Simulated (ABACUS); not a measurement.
System: Ba₂Tl₅V₃O₁₂, space group C2 (No. 5) (cell built by us, not taken from a database).

The given structure:
```
CELL_PARAMETERS angstrom
6.48991 -6.67692 -0.04765
6.48991 6.67692 -0.04765
-1.96739 0.00000 5.75220
ATOMIC_POSITIONS crystal
Ba 0.47917 0.52083 0.00000
Ba 0.79264 0.20736 0.00000
V 0.65694 0.94605 0.25735
V 0.05395 0.34306 0.74265
V 0.57442 0.42558 0.50000
Tl 0.49835 0.85629 0.63726
Tl 0.14371 0.50165 0.36274
Tl 0.01508 0.98492 0.50000
Tl 0.30964 0.12677 0.21892
Tl 0.87323 0.69036 0.78108
O 0.00390 0.26325 0.44275
O 0.59719 0.60676 0.67706
O 0.91333 0.42820 0.84635
O 0.52536 0.79943 0.20594
O 0.68766 0.41628 0.31356
O 0.09251 0.20316 0.88601
O 0.58372 0.31234 0.68644
O 0.79684 0.90749 0.11399
O 0.57180 0.08667 0.15365
O 0.20057 0.47464 0.79406
O 0.73675 0.99610 0.55725
O 0.39324 0.40281 0.32294
```

Computed with ABACUS 3.10.1: DFT in plane waves or numerical atomic orbitals with pseudopotentials, collinear spins; energies at scaled volumes of the given cell, shape and fractions fixed, counted from the fit's minimum, third-order Birch-Murnaghan fit. Level: PBE, spin-orbit coupling, collinear spin.

```tsv
setting	value
k mesh	2×2×3
occupations	Fermi–Dirac
smearing width	0.05 eV
potentials	PseudoDojo NC FR 0.4 PBE standard
wave cutoff	1361 eV
density cutoff	5442 eV
program settings	basis DZP
```

What does the calculation give for the energy and pressure against volume? The volume takes the values 21.25, 22.15, 23.05, 23.96 Å³/atom.

A third-order Birch–Murnaghan fit gives V0 = 22.92 Å³/atom, B0 = 71 GPa and B′ = 4.3. The energy is 30.97 meV/atom at volume 21.25 Å³/atom and 9.62 meV/atom at 23.96 Å³/atom; the lowest computed point is at volume 23.05 Å³/atom (0.17 meV/atom). The pressure falls from 6.33 GPa at volume 21.25 Å³/atom to −2.86 GPa at 23.96 Å³/atom, and changes sign near 22.93 Å³/atom.

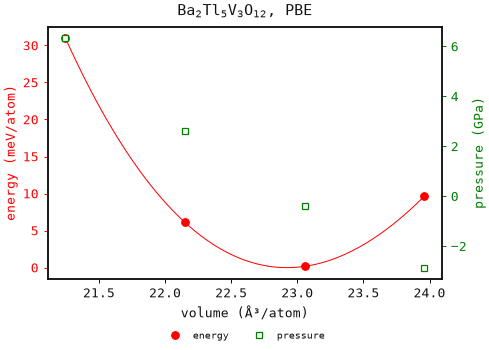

Keep in mind: home made orbitals; shape and atomic fractions are frozen while scaling, which makes layered, chain and framework solids too stiff.

Timing: 4 of the runs behind this (PBE equation of state with spin-orbit coupling; inputs of 22 atoms) took 2.2 to 2.3 min of wall time each, on 8 MPI ranks of Intel Xeon 6975P-C (Granite Rapids). The hosts were shared, so the times are rough.
